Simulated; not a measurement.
## Strength of the O–Si bond: CH8O3Si2 → Si2H5O2 + CH3O

Species: CH8O3Si2 `CO[SiH](O)O[SiH3]`, singlet; Si2H5O2 `O[SiH]O[SiH3]`, doublet; CH3O `C[O]`, doublet. 

Shapes, held fixed at every level: PBE0-D4/def2-TZVP. Flexible molecules stand in one conformer, not always the lowest. Programs: an electronic-structure code. Electronic energies: no zero-point or thermal term.

```
               level                    kind  ΔE (kJ/mol)  less CCSD(T)/CBS estimate
       HF/def2-TZVPP            Hartree–Fock       +407.2                     -136.2
r2SCAN-D4/def2-TZVPP                meta-GGA       +496.1                      -47.3
  wB97M-V/def2-TZVPP  range-separated hybrid       +532.1                      -11.3
   B2PLYP/def2-TZVPP           double hybrid       +514.5                      -28.9
      MP2/def2-TZVPP     perturbation theory       +564.1                      +20.7
     CCSD/def2-TZVPP   coupled cluster or CI       +521.9                      -21.5
CCSD(T)/CBS estimate   coupled cluster or CI       +543.4                        0.0
```

The highest level, CCSD(T)/CBS estimate, gives ΔE = +543.4 kJ/mol; the levels span +407.2 to +564.1. The column of differences is taken from that level and isn't an error. Hartree–Fock misses the correlation of the pair that is broken and comes out low. No measured value is set beside it here. Open shells run unrestricted unless RO is named. The CBS estimate extrapolates MP2 from def2-TZVPP and def2-QZVPP and adds CCSD(T) − MP2 in the triple-zeta set, cores frozen.

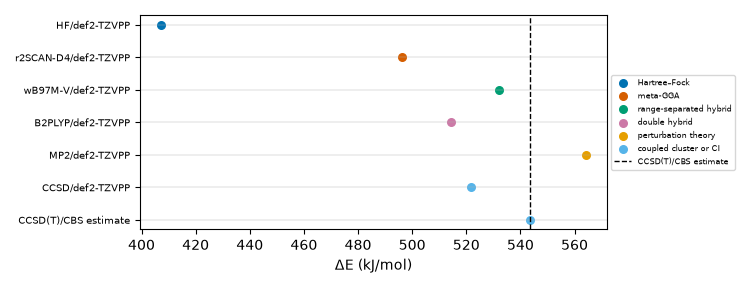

The values of the table, level by level.

Timing: 14 of the runs behind this (inputs of 5 to 14 atoms) took 3.7 s to 2.4 min of wall time each (median 9 s), on 2 threads of AMD EPYC 7R13 (where recorded), plus one NVIDIA H100 GPU for 5 of the runs. Some hosts and some GPUs were shared, so the times are rough. The program was a development build.
